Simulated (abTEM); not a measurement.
# KCoF₃ seen along [001] in a scanning transmission electron microscope

KCoF₃, cubic, space group Pm3̄m (No. 221); a = 4.084 Å. Multislice simulation (abTEM) with 100 keV electrons focused to a probe of 18 mrad half-angle, through 16 Å of crystal along [001], averaged over 2 snapshots of vibrating atoms. The potential is that of free atoms plus the change by bonding from a PBE density from GPAW (a 550 eV cutoff and 5 × 5 × 5 k-points). The annular bright-field detector collects from 9 to 18 mrad. Symbols in the lower left quarter mark the atom columns.

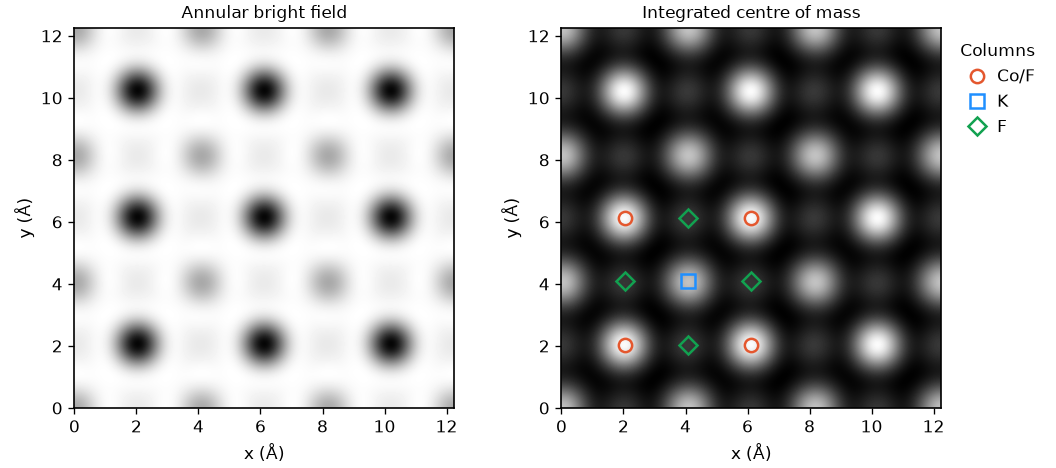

In the annular bright field atoms are dark: the Co/F column lies about 35 % under the open gap, K about 12 % and F about 3 %. The integrated centre-of-mass signal is built from the deflection of the beam and is bright on the atoms; here the Co/F column is the brightest and F the faintest of the columns. In the length of one repeat the Co/F column holds two atoms and the K column one.

The run (abTEM, STEM image, KCoF3) took 4.8 s on 1 thread of Intel Xeon Platinum 8581C at 2.10GHz (Emerald Rapids), shared host.
